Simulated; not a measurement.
**Geometry relaxation of NaNiO2 (part 1 of 2)**

The run: geometry relaxation of NaNiO2 (R-3m, 4 atoms in the cell). Method and program: DFT PBE+U, scalar-relativistic, plane waves, PAW, Ueff = 6.2 eV on Ni d, spin-polarised.

The structure was built on a prototype by a generator; it need not be a known phase. Figures and captions count atoms from 1; the log counts them from 0 in places.

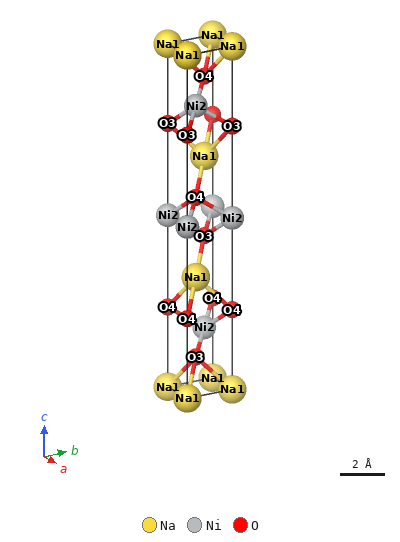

Figure 1. The starting structure (ball-and-stick view of the cell 3 times as large as that of the calculation, set on its symmetry axes, seen slightly off an axis; atoms are numbered from 1 in the order of the input). Near neighbours in the crystal (not all of them lie inside the picture): Na has 6 O at 2.37 Å; Ni has 6 O at 2.04 Å; O has 3 Na at 2.37 Å and 3 Ni at 2.04 Å.

### Results in brief

```json
{"quantity": "outcome", "value": "converged"}
{"quantity": "space group (tolerance 0.01 Å)", "value": "R-3m (166)"}
{"quantity": "electrons treated", "value": "39"}
{"quantity": "free energy", "value": "−8458.2980 eV"}
{"quantity": "Fermi energy", "value": "7.988 eV"}
{"quantity": "gap on the k-point mesh", "value": "none (metallic)"}
{"quantity": "net moment of the cell", "value": "1.00 μB"}
{"quantity": "integrated absolute moment", "value": "1.98 μB"}
{"quantity": "pressure", "value": "0.01 GPa"}
{"quantity": "final volume", "value": "42.22 Å³"}
{"quantity": "largest force (length of the vector) at the end", "value": "under 0.001 eV/Å"}
{"quantity": "final cell", "value": "a = 5.602 Å, b = 5.602 Å, c = 5.602 Å, α = 31.35°, β = 31.35°, γ = 31.35°"}
{"quantity": "hardware", "value": "2 threads of Arm Neoverse V1, 24 GiB of memory available, shared host"}
{"quantity": "wall time", "value": "3.5 min (CPU time 6.9 min)"}
{"quantity": "peak memory", "value": "1.6 GiB"}
```

### Remarks

The electronic state found may not be the lowest one.

### Input
```yaml
crystal:
  lattice:
    - [1.5124200168, 0.8731961039, 5.3210396223]
    - [-1.5124200168, 0.8731961039, 5.3210396223]
    - [0.0, -1.7463922077, 5.3210396223]
  atoms:
    - { symbol: Na, position: [0.0, 0.0, 0.0] }
    - { symbol: Ni, position: [0.5, 0.5, 0.5], spin: 1.56 }
    - { symbol: O, position: [0.7674968136, 0.7674968136, 0.7674968136], spin: -0.24 }
    - { symbol: O, position: [0.2325031864, 0.2325031864, 0.2325031864], spin: -0.24 }
basis:
  ecutwfc: 420
kpoints:
  mp_grid: { grid: [18, 18, 18] }
hamiltonian:
  xc: pbe
  hubbard: { sites: [{ species: Ni, l: d, u_eff: 6.2 }] }
scf:
  occupations: { method: gaussian, width: 0.1 }
output:
  forces: true
  stress: true
  eigenvalues: true
  populations: true
  write_density: true
  write_potential: true
  elf: true
  volumetric_format: npy
magnetization:
  spin_polarized: true
relax:
  adjacent_minimum: "off"
  f_tol: 0.005
  max_steps: 80
  cell: { stress_tol: 0.05 }
```

Run as:
```bash
dft run input.yaml --threads 2 --pin off --max-ram 5120MiB --backend cpu --events-out ev --progress --plain --runs-dir out
```

### The program's output
```
basis.fft_grid_basis auto: the FFT boxes are laid along the combinations [[1, -1, 0], [0, 1, 0], [0, -1, 1]] of the cell's own vectors, 3.025, 5.600 and 3.025 Å long. The dense box has 24×40×24 points. Along the cell's own vectors, as sized, it would have 40×40×40, 2.78 times as many. Of the 12 symmetry operations that the crystal satisfies within crystal.symmetry.tolerance (time reversal apart; of a slab, those that keep its plane) the dense box along the cell's own vectors carries 12, and the one as laid loses 8 of those. basis.fft_grid_basis: typed keeps the cell's own vectors: state it where this run's energies or levels are differenced outside the engine with another run's, or held beside a run that keeps those vectors. Those combinations have planes normal to reciprocal vector 3, as the cell's own vectors have. Each planar average written beside output.write_density, output.write_potential has a row for each plane of the box: 24. The volumetric files lie along those combinations, not along the cell's own vectors: a cube or XSF file states them, and fields.json those of NumPy files.
Na: projections on atomic orbitals take those of the free atom [He] 2s2 2p6 3s1, of charge +0.00 (hamiltonian.pseudopotentials.projection_atoms); the dataset's partial waves leave at most 1.8e-8 of an orbital's norm unspanned inside its sphere
Ni: projections on atomic orbitals take those of the free atom [Ne] 3s2 3p6 3d8 4s2, of charge +0.00 (hamiltonian.pseudopotentials.projection_atoms); the dataset's partial waves leave at most 1.6e-6 of an orbital's norm unspanned inside its sphere
O: projections on atomic orbitals take those of the free atom [He] 2s2 2p4, of charge +0.00 (hamiltonian.pseudopotentials.projection_atoms); the dataset's partial waves leave at most 1.9e-8 of an orbital's norm unspanned inside its sphere
Engine: dft, aarch64-unknown-linux-gnu
Pseudopotentials: kind: paw
Pseudopotential: Na, paw, valence charge 9, recommended cutoff 420 eV (normal), Na.paw
Pseudopotential: Ni, paw, valence charge 18, recommended cutoff 420 eV (normal), Ni.paw
Pseudopotential: O, paw, valence charge 6, recommended cutoff 420 eV (normal), O.paw
Functional definition: PBE
  parameter kappa = 0.804
  parameter beta = 0.06672455060314922
  exchange = pbe_x(kappa = kappa, mu = beta*pi^2/3)
  correlation = pbe_c(beta = beta)
Crystal: 4 atoms, lattice volume = 42.163 Å³
Basis set: ecut = 420 eV, 815 PW (Γ), FFT grids on a1−a2, a2, −a2+a3, exchange–correlation on 48×80×48 points (8 copies of the dense FFT grid, shifted against one another)
Bands: 25, of which v1, the nominal top of the filled ones, is band 20 counted from 1 (19 counted from 0)
Symmetry: 12 space group operations
Space group: R-3m (ITA 166), of the structure as read, at distance tolerance 3.5e-5 Å
Magnetic group: BNS 166.97 (UNI 1327), of the structure as read, at distance tolerance 3.5e-5 Å
k-points: 580 of 5832
Non-local potential: Na, projectors of the file, l = 0: 3, l = 1: 2, l = 2: 1
Non-local potential: Ni, projectors of the file, l = 0: 3, l = 1: 2, l = 2: 3, l = 3: 1
Non-local potential: O, projectors of the file, l = 0: 2, l = 1: 2, l = 2: 1
PAW form: soft (Blöchl's): semilocal exchange-correlation on the pseudo side does not see the compensation charge
PAW one-centre angular grid: Na, 110 points (default); XC on 64 Gauss nodes
PAW one-centre angular grid: Ni, 590 points (default); XC on 64 Gauss nodes
PAW one-centre angular grid: O, 110 points (default); XC on 64 Gauss nodes
Initial density: superposition of atomic densities (chi_scale 0.1, normalization cell, long waves kept (reshape's long-wave potential 0.12 eV rms))
Starting moments: Σ|m| = 2.04 μB on 3 of 4 sites
Initial wavefunctions: pseudopotential atomic-orbital guess
Functional: x = pbe(κ = 0.804, μ = 0.2195149727645171), c = pbe(β = 0.06672455060314922)
SCF iter   1: F=—  HF=-8461.332235 eV  |F-HF|=—  |Δ(HF+E_count)|=         —  Δρ=2.57e-1 (↑9.30e-2 ↓2.57e-1)  dr2=3.81e1  dr2_m=3.02e0  M=0.360 μB ∫|m|=0.412 μB  β_m=0.30  ethr=3.10e-3  ⟨swp⟩=5.4  Hψ=108809  notcnv=0
preconditioner: auto → Kerker (q_TF=auto, 2.693 Å⁻¹)  [metal: Δε(μ)=0.001 eV  Ē_g=17.600 eV  σ=0.100 eV  W_gap=0.01  n_scr=16 (ndim 8)  ℏωp=30.8 eV  f_vac=0.000  D(μ)=3.96/eV (n_scr^D=42)]
spin=Collinear: Kerker preconditioning applied to the charge; magnetization (m = ρ↑ − ρ↓) channel mixes plain (no charge-response kernel on spin).
SCF iter   2: F=—  HF=-8457.123504 eV  |F-HF|=—  |Δ(HF+E_count)|=    4.21e0  Δρ=6.23e-2 (↑5.27e-2 ↓6.23e-2)  dr2=2.20e0  dr2_m=1.62e-1  M=1.002 μB ∫|m|=1.190 μB  β_m=0.30  ethr=3.10e-3  ⟨swp⟩=3.6  Hψ=76846  notcnv=0  defer=702
SCF iter   3: F=—  HF=-8457.379738 eV  |F-HF|=—  |Δ(HF+E_count)|=   2.56e-1  Δρ=3.92e-2 (↑2.24e-2 ↓3.92e-2)  dr2=6.73e-1  dr2_m=8.86e-2  M=1.000 μB ∫|m|=1.245 μB  β_m=0.30  ethr=3.10e-3  ⟨swp⟩=2.7  Hψ=56675  notcnv=0  defer=838
SCF iter   4: F=—  HF=-8457.712549 eV  |F-HF|=—  |Δ(HF+E_count)|=   3.33e-1  Δρ=2.26e-2 (↑2.26e-2 ↓1.38e-2)  dr2=1.92e-1  dr2_m=7.02e-2  M=1.000 μB ∫|m|=1.326 μB  β_m=0.30  ethr=1.73e-3  ⟨swp⟩=2.8  Hψ=66935  notcnv=0  defer=852
SCF iter   5: F=—  HF=-8457.953335 eV  |F-HF|=—  |Δ(HF+E_count)|=   2.41e-1  Δρ=3.50e-2 (↑1.49e-2 ↓3.50e-2)  dr2=8.05e-1  dr2_m=8.63e-2  M=1.000 μB ∫|m|=1.465 μB  β_m=1.00  ethr=4.92e-4  ⟨swp⟩=2.8  Hψ=57888  notcnv=0  defer=852
SCF iter   6: F=—  HF=-8458.039839 eV  |F-HF|=—  |Δ(HF+E_count)|=   8.65e-2  Δρ=1.24e-2 (↑4.56e-3 ↓1.24e-2)  dr2=1.58e-1  dr2_m=1.12e-2  M=1.000 μB ∫|m|=1.568 μB  β_m=1.00  ethr=4.92e-4  ⟨swp⟩=2.5  Hψ=58335  notcnv=0  defer=825
SCF iter   7: F=—  HF=-8458.116371 eV  |F-HF|=—  |Δ(HF+E_count)|=   7.65e-2  Δρ=1.23e-2 (↑1.23e-2 ↓7.50e-3)  dr2=9.27e-2  dr2_m=2.41e-3  M=1.000 μB ∫|m|=1.607 μB  β_m=0.30  ethr=4.06e-4  ⟨swp⟩=2.3  Hψ=45419  notcnv=0  defer=825
Mixer restart at iter 7: flushing history
spin-set hold released at iteration 7 (site moments contracting): the magnetisation degrees of freedom join the quasi-Newton model from the next iteration; the mixer history was flushed
SCF iter   8: F=—  HF=-8458.171720 eV  |F-HF|=—  |Δ(HF+E_count)|=   5.53e-2  Δρ=6.08e-3 (↑4.84e-3 ↓6.08e-3)  dr2=1.12e-2  dr2_m=1.01e-2  M=1.000 μB ∫|m|=1.679 μB  β_m=0.47  ethr=2.38e-4  ⟨swp⟩=2.2  Hψ=52287  notcnv=0  defer=835
SCF iter   9: F=—  HF=-8458.235517 eV  |F-HF|=—  |Δ(HF+E_count)|=   6.38e-2  Δρ=7.02e-3 (↑6.28e-3 ↓7.02e-3)  dr2=1.01e-2  dr2_m=1.62e-2  M=1.000 μB ∫|m|=1.752 μB  β_m=0.23  ethr=2.87e-5  ⟨swp⟩=2.1  Hψ=39109  notcnv=0  defer=829
Mixer restart at iter 9: flushing history
SCF iter  10: F=—  HF=-8456.330547 eV  |F-HF|=—  |Δ(HF+E_count)|=         —  Δρ=1.48e-2 (↑1.33e-2 ↓1.48e-2)  dr2=1.43e-2  dr2_m=7.52e-2  M=1.000 μB ∫|m|=2.000 μB  β_m=1.00  ethr=2.59e-5  ⟨swp⟩=2.0  Hψ=37644  notcnv=0  defer=828
Mixer restart at iter 10: flushing history
SCF iter  11: F=—  HF=-8458.299864 eV  |F-HF|=—  |Δ(HF+E_count)|=    1.97e0  Δρ=1.67e-3 (↑1.67e-3 ↓1.18e-3)  dr2=8.02e-3  dr2_m=3.16e-4  M=1.000 μB ∫|m|=1.994 μB  β_m=0.74  ethr=1.28e-4  ⟨swp⟩=2.0  Hψ=41456  notcnv=0  defer=819
SCF iter  12: F=—  HF=-8458.298799 eV  |F-HF|=—  |Δ(HF+E_count)|=   1.07e-3  Δρ=1.09e-3 (↑8.84e-4 ↓1.09e-3)  dr2=3.34e-3  dr2_m=7.34e-5  M=1.000 μB ∫|m|=1.990 μB  β_m=0.87  ethr=2.06e-5  ⟨swp⟩=1.0  Hψ=31874  notcnv=0  defer=818
SCF iter  13: F=—  HF=-8458.298598 eV  |F-HF|=—  |Δ(HF+E_count)|=   2.01e-4  Δρ=1.37e-3 (↑1.37e-3 ↓9.88e-4)  dr2=2.84e-3  dr2_m=2.17e-5  M=1.000 μB ∫|m|=1.986 μB  β_m=0.72  ethr=8.58e-6  ⟨swp⟩=2.0  Hψ=51209  notcnv=0  defer=818
SCF iter  14: F=—  HF=-8458.298127 eV  |F-HF|=—  |Δ(HF+E_count)|=   4.71e-4  Δρ=9.16e-4 (↑7.51e-4 ↓9.16e-4)  dr2=9.33e-4  dr2_m=1.44e-5  M=1.000 μB ∫|m|=1.980 μB  β_m=0.76  ethr=7.28e-6  ⟨swp⟩=2.0  Hψ=40229  notcnv=0  defer=818
SCF iter  15: F=—  HF=-8458.297948 eV  |F-HF|=—  |Δ(HF+E_count)|=   1.79e-4  Δρ=2.11e-4 (↑1.63e-4 ↓2.11e-4)  dr2=1.11e-4  dr2_m=1.80e-6  M=1.000 μB ∫|m|=1.978 μB  β_m=0.75  ethr=2.39e-6  ⟨swp⟩=2.0  Hψ=37961  notcnv=0  defer=818
SCF iter  16: F=—  HF=-8458.297925 eV  |F-HF|=—  |Δ(HF+E_count)|=   2.33e-5  Δρ=1.41e-4 (↑1.23e-4 ↓1.41e-4)  dr2=3.14e-5  dr2_m=2.27e-7  M=1.000 μB ∫|m|=1.978 μB  β_m=0.87  ethr=2.85e-7  ⟨swp⟩=2.0  Hψ=34607  notcnv=0  defer=818
SCF iter  17: F=—  HF=-8458.297921 eV  |F-HF|=—  |Δ(HF+E_count)|=   3.39e-6  Δρ=2.56e-5 (↑2.56e-5 ↓2.13e-5)  dr2=1.23e-6  dr2_m=8.59e-8  M=1.000 μB ∫|m|=1.977 μB  β_m=0.94  ethr=8.05e-8  ⟨swp⟩=2.0  Hψ=34569  notcnv=0  defer=818
SCF iter  18: F=—  HF=-8458.297921 eV  |F-HF|=—  |Δ(HF+E_count)|=         —  Δρ=1.07e-5 (↑1.07e-5 ↓9.83e-6)  dr2=8.49e-8  dr2_m=2.26e-8  M=1.000 μB ∫|m|=1.977 μB  β_m=1.00  ethr=3.16e-9  ⟨swp⟩=2.1  Hψ=39267  notcnv=0  defer=818
Mixer restart at iter 18: flushing history
SCF iter  19: F=—  HF=-8456.525158 eV  |F-HF|=—  |Δ(HF+E_count)|=         —  Δρ=7.15e-2 (↑4.65e-6 ↓7.15e-2)  dr2=1.91e0  dr2_m=4.94e-1  M=1.000 μB ∫|m|=1.302 μB  ethr=1.28e-4  ⟨swp⟩=1.5  Hψ=34510  notcnv=0  defer=823
Mixer restart at iter 19: flushing history
SCF iter  20: F=—  HF=-8458.297921 eV  |F-HF|=—  |Δ(HF+E_count)|=         —  Δρ=9.80e-6 (↑9.80e-6 ↓7.41e-6)  dr2=8.39e-8  dr2_m=1.27e-8  M=1.000 μB ∫|m|=1.977 μB  β_m=0.94  ethr=2.18e-10  ⟨swp⟩=4.2  Hψ=98939  notcnv=0  defer=788
SCF iter  21: F=—  HF=-8458.297921 eV  |F-HF|=—  |Δ(HF+E_count)|=   4.28e-8  Δρ=7.71e-6 (↑4.18e-6 ↓7.71e-6)  dr2=5.54e-8  dr2_m=2.83e-9  M=1.000 μB ∫|m|=1.977 μB  β_m=0.97  ethr=2.15e-10  ⟨swp⟩=2.9  Hψ=62584  notcnv=0  defer=788
SCF iter  22: F=-8458.297921 eV  HF=-8458.297921 eV  |F-HF|=6.35e-8  |Δ(HF+E_count)|=   2.13e-8  Δρ=8.91e-6 (↑8.91e-6 ↓6.64e-6)  dr2=6.43e-8  dr2_m=1.07e-9  M=1.000 μB ∫|m|=1.977 μB  ethr=1.42e-10  ⟨swp⟩=7.3  Hψ=179785  notcnv=0
SCF 1 converged in 22 iterations: F = -8458.297921 eV  dr2 = 6.43e-8
  greatest PAW one-centre occupation: 1.001 electrons in one spin orbital (limit 2), on the Ni atom at site 1 (counted from 0), in its partial waves of l = 1
relax step   1: F+E_penalty+E_count = -8458.29792131 eV  Δ(F+E_penalty+E_count) = +0.000e0 eV  max|allowed force component| = 3.249e-3 eV/Å  Δτ_max = 0.0000 Å  P = +0.169 GPa  Ω = 42.163 Å³  (22 SCF iters, dr2 threshold 1.00e-7 eV, accepted)
Crystal: 4 atoms, lattice volume = 42.192 Å³
Initial density: handed on by an earlier stage of this run
Starting moments: Σ|m| = 2.04 μB on 3 of 4 sites; this step starts from the density that it was given
Initial wavefunctions: those handed on with the density
iter 1 solved again at ethr=3.17e-9 eV; its pass at ethr=3.10e-3 eV (dr2=1.24e-6 eV) is discarded
SCF iter   1: F=—  HF=-8458.297839 eV  |F-HF|=—  |Δ(HF+E_count)|=         —  Δρ=5.78e-5 (↑4.10e-5 ↓5.78e-5)  dr2=9.45e-7  dr2_m=4.66e-7  M=1.000 μB ∫|m|=1.978 μB  β_m=0.30  ethr=3.17e-9  ⟨swp⟩=2.8  Hψ=138803  notcnv=0
preconditioner: auto → Kerker (q_TF=auto, 2.693 Å⁻¹)  [metal: Δε(μ)=0.001 eV  Ē_g=17.215 eV  σ=0.100 eV  W_gap=0.01  n_scr=16 (ndim 8)  ℏωp=30.8 eV  f_vac=0.068  D(μ)=2.51/eV (n_scr^D=28)]
spin=Collinear: Kerker preconditioning applied to the charge; magnetization (m = ρ↑ − ρ↓) channel mixes plain (no charge-response kernel on spin).
SCF iter   2: F=—  HF=-8458.297840 eV  |F-HF|=—  |Δ(HF+E_count)|=   3.38e-7  Δρ=3.97e-5 (↑3.54e-5 ↓3.97e-5)  dr2=4.06e-7  dr2_m=2.97e-7  M=1.000 μB ∫|m|=1.978 μB  β_m=0.65  ethr=2.42e-9  ⟨swp⟩=1.7  Hψ=35728  notcnv=0
SCF iter   3: F=—  HF=-8458.297840 eV  |F-HF|=—  |Δ(HF+E_count)|=   6.27e-7  Δρ=2.73e-5 (↑1.11e-5 ↓2.73e-5)  dr2=3.89e-7  dr2_m=3.73e-8  M=1.000 μB ∫|m|=1.978 μB  β_m=0.58  ethr=1.04e-9  ⟨swp⟩=2.1  Hψ=50574  notcnv=0
SCF iter   4: F=-8458.297840 eV  HF=-8458.297840 eV  |F-HF|=6.33e-10  |Δ(HF+E_count)|=   4.35e-8  Δρ=7.28e-6 (↑7.28e-6 ↓6.24e-6)  dr2=2.24e-8  dr2_m=8.77e-9  M=1.000 μB ∫|m|=1.979 μB  ethr=2.46e-10  ⟨swp⟩=5.8  Hψ=177819  notcnv=0
SCF 2 converged in 4 iterations: F = -8458.297840 eV  dr2 = 2.24e-8
relax step   2: F+E_penalty+E_count = -8458.29784019 eV  Δ(F+E_penalty+E_count) = +8.112e-5 eV  max|allowed force component| = 3.853e-3 eV/Å  Δτ_max = 0.0002 Å  P = +0.092 GPa  Ω = 42.192 Å³  energy of the carried Pulay correction = -1.063e-4 eV  (4 SCF iters, dr2 threshold 9.60e-8 eV, accepted)
Crystal: 4 atoms, lattice volume = 42.224 Å³
iter 1 solved again at ethr=3.91e-9 eV; its pass at ethr=3.10e-3 eV (dr2=1.52e-6 eV) is discarded
```
